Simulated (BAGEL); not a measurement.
**[CuH4O2]+ ([Cu(H2O)2]+) at HF/3-21G (density fitting with qzvpp-jkfit)**

What is the energy change on altering one bond length of [CuH4O2]+ ([Cu(H2O)2]+) at HF/3-21G (density fitting with qzvpp-jkfit)? 

The calculation is run with BAGEL 1.2.2.

11 further runs of the same task are left out: 9 that didn't finish, 2 set aside as unsound or not needed.

## (1) Starting point

The species is [CuH4O2]+ (7 atoms), meant as a singlet with charge +1. As SMILES, `[OH2]->[Cu+]<-[OH2]`. The shape comes from GFN2-xTB, which is rough for such elements, and wasn't checked as a minimum. This is one conformer, not always the lowest.

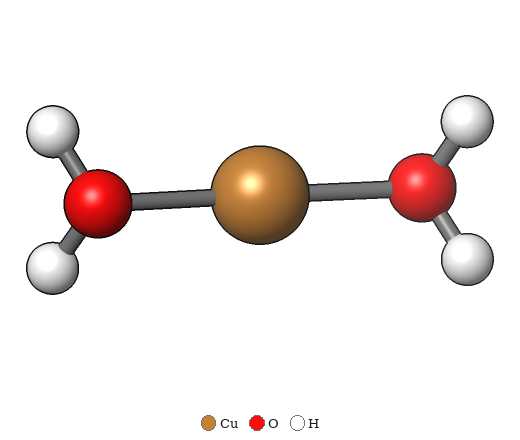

The structure, seen from a chosen angle (copper orange, oxygen red, hydrogen white).

## (2) The energy at HF/3-21G (density fitting with qzvpp-jkfit)

calc.json

```json
{ "bagel" : [

{
  "title" : "molecule",
  "basis" : "3-21g.json",
  "df_basis" : "qzvpp-jkfit",
  "angstrom" : true,
  "geometry" : [
    { "atom" : "Cu", "xyz" : [    0.002710,   -0.001390,    0.000160 ] },
    { "atom" : "O", "xyz" : [    0.009320,    0.001250,    1.916820 ] },
    { "atom" : "H", "xyz" : [   -0.534190,    0.681520,    2.335310 ] },
    { "atom" : "H", "xyz" : [    0.879380,   -0.002430,    2.335600 ] },
    { "atom" : "O", "xyz" : [   -0.018310,    0.002750,   -1.916770 ] },
    { "atom" : "H", "xyz" : [   -0.892850,   -0.035840,   -2.325130 ] },
    { "atom" : "H", "xyz" : [    0.553930,   -0.645860,   -2.346000 ] }
  ]
},
{
  "title" : "hf",
  "charge" : 1
},
{
  "title" : "print",
  "file" : "orbitals.molden",
  "orbitals" : true
}

]}
```

The basis set 3-21G is read from a file made from the Basis Set Exchange's data (not shown).

Run with:

```bash
$ BAGEL_NUM_THREADS=1 BAGEL calc.json > calc.out
```

The log of the run:

```text
* using 1 threads per process

  ===============================================================
  ===============================================================

  *** Geometry ***

  { "atom" : "Cu", "xyz" : [      0.005121,     -0.002627,      0.000302 ] },
  { "atom" : "O", "xyz" : [      0.017612,      0.002362,      3.622265 ] },
  { "atom" : "H", "xyz" : [     -1.009473,      1.287886,      4.413096 ] },
  { "atom" : "H", "xyz" : [      1.661787,     -0.004592,      4.413644 ] },
  { "atom" : "O", "xyz" : [     -0.034601,      0.005197,     -3.622170 ] },
  { "atom" : "H", "xyz" : [     -1.687242,     -0.067728,     -4.393859 ] },
  { "atom" : "H", "xyz" : [      1.046776,     -1.220499,     -4.433297 ] },

  Number of auxiliary basis functions:      490

  Since a DF basis is specified, we compute 2- and 3-index integrals:
    o Being stored without compression. Storage requirement is 0.011 GB

  Number of basis functions:       53
  Number of electrons      :       49

    * METHOD: MOLECULE                             0.15

  *** RHF ***

  === Nuclear Repulsion ===
   184.0922736133

      * DIIS with orbital gradients will be used.

  === RHF iteration (3-21g.json) ===
      0      -1781.41196831          0.04494625           0.04
      1      -1781.42895152          0.04891730           0.04
      2      -1781.78437774          0.00578144           0.04
      3      -1781.79739088          0.00258848           0.04
      4      -1781.80154178          0.00166607           0.04
      5      -1781.80362177          0.00059525           0.04
      6      -1781.80377914          0.00011038           0.04
      7      -1781.80379164          0.00004200           0.04
      8      -1781.80379372          0.00003223           0.04
      9      -1781.80379653          0.00001270           0.04
     10      -1781.80379691          0.00000397           0.04
     11      -1781.80379692          0.00000161           0.04
     12      -1781.80379692          0.00000068           0.04
     13      -1781.80379692          0.00000027           0.04
     14      -1781.80379692          0.00000015           0.04
     15      -1781.80379692          0.00000012           0.04
     16      -1781.80379692          0.00000008           0.04
     17      -1781.80379692          0.00000005           0.04
     18      -1781.80379692          0.00000003           0.04
     19      -1781.80379692          0.00000001           0.04
     20      -1781.80379692          0.00000000           0.04
    * SCF iteration converged.

    * Permanent dipole moment:
           (   -0.019159,     0.008410,     0.000233) a.u.

    * METHOD: HF                                   0.91

    * METHOD: PRINT                                0.01

  ===============================================================
```

Wall time 1.2 s (1 thread of Arm Neoverse V2, shared host); peak memory 0.082 GiB.

## (3) The distorted shape

input.json

```json
{ "bagel": [

{
  "title": "molecule",
  "basis": "3-21g.json",
  "df_basis": "qzvpp-jkfit",
  "angstrom": true,
  "geometry": [
    { "atom": "Cu", "xyz": [      -0.127757,      -0.000838,      -0.062637 ] },
    { "atom": "O", "xyz": [      -0.121147,       0.001802,       1.854023 ] },
    { "atom": "H", "xyz": [      -0.664657,       0.682072,       2.272513 ] },
    { "atom": "H", "xyz": [       0.879380,      -0.002430,       2.335600 ] },
    { "atom": "O", "xyz": [      -0.148777,       0.003302,      -1.979567 ] },
    { "atom": "H", "xyz": [      -1.023317,      -0.035288,      -2.387927 ] },
    { "atom": "H", "xyz": [       0.423463,      -0.645308,      -2.408797 ] }
  ]
},

{ "title": "hf", "charge": 1 },

{ "title": "print", "file": "orbitals.molden", "orbitals": true }

]}
```

The basis set 3-21G is read from a file made from the Basis Set Exchange's data (not shown).

Run with:

```bash
$ BAGEL_NUM_THREADS=1 BAGEL input.json > input.out
```

The log of the run:

```text
* using 1 threads per process

  ===============================================================
  ===============================================================

  *** Geometry ***

  { "atom" : "Cu", "xyz" : [     -0.241426,     -0.001584,     -0.118367 ] },
  { "atom" : "O", "xyz" : [     -0.228935,      0.003405,      3.503596 ] },
  { "atom" : "H", "xyz" : [     -1.256020,      1.288929,      4.294427 ] },
  { "atom" : "H", "xyz" : [      1.661787,     -0.004592,      4.413644 ] },
  { "atom" : "O", "xyz" : [     -0.281148,      0.006240,     -3.740839 ] },
  { "atom" : "H", "xyz" : [     -1.933789,     -0.066685,     -4.512528 ] },
  { "atom" : "H", "xyz" : [      0.800229,     -1.219455,     -4.551967 ] },

  Number of auxiliary basis functions:      490

  Since a DF basis is specified, we compute 2- and 3-index integrals:
    o Being stored without compression. Storage requirement is 0.011 GB

  Number of basis functions:       53
  Number of electrons      :       49

    * METHOD: MOLECULE                             0.15

  *** RHF ***

  === Nuclear Repulsion ===
   183.2210224783

      * DIIS with orbital gradients will be used.

  === RHF iteration (3-21g.json) ===
      0      -1781.39255952          0.04513873           0.03
      1      -1781.35174136          0.05196272           0.03
      2      -1781.76679224          0.00657061           0.03
      3      -1781.78224349          0.00279739           0.03
      4      -1781.78685219          0.00178745           0.03
      5      -1781.78921832          0.00069220           0.03
      6      -1781.78943847          0.00017810           0.03
      7      -1781.78945621          0.00011235           0.03
      8      -1781.78946611          0.00005869           0.03
      9      -1781.78947103          0.00004265           0.03
     10      -1781.78947492          0.00002459           0.03
     11      -1781.78947618          0.00000965           0.03
     12      -1781.78947626          0.00000289           0.03
     13      -1781.78947627          0.00000074           0.03
     14      -1781.78947627          0.00000035           0.03
     15      -1781.78947627          0.00000023           0.03
     16      -1781.78947627          0.00000016           0.03
     17      -1781.78947627          0.00000008           0.03
     18      -1781.78947627          0.00000003           0.03
     19      -1781.78947627          0.00000002           0.03
     20      -1781.78947627          0.00000001           0.03
    * SCF iteration converged.

    * Permanent dipole moment:
           (   -0.116214,     0.012449,    -0.049961) a.u.

    * METHOD: HF                                   0.78

    * METHOD: PRINT                                0.01

  ===============================================================
```

It took 1.1 s on 1 thread of Arm Neoverse V2, shared host; peak memory 0.082 GiB.

## (4) Outcome

Level: HF/3-21G (density fitting with qzvpp-jkfit).

| quantity | value |
| --- | --- |
| first shape: total energy | -1781.80380 Eh |
| first shape: HOMO energy | -13.06 eV |
| first shape: LUMO energy | -2.10 eV |
| first shape: HOMO–LUMO gap | 10.96 eV |
| distorted shape: total energy | -1781.78948 Eh |
| distorted shape: HOMO energy | -12.99 eV |
| distorted shape: LUMO energy | -2.10 eV |
| distorted shape: HOMO–LUMO gap | 10.89 eV |
| energy change with the O2–H4 bond stretched from 0.966 to 1.110 Å | 0.390 eV |

With the O2–H4 bond stretched from 0.966 to 1.110 Å the energy rises by 0.39 eV (9.0 kcal/mol). The first shape isn't relaxed at this level, so the change isn't measured from a minimum.
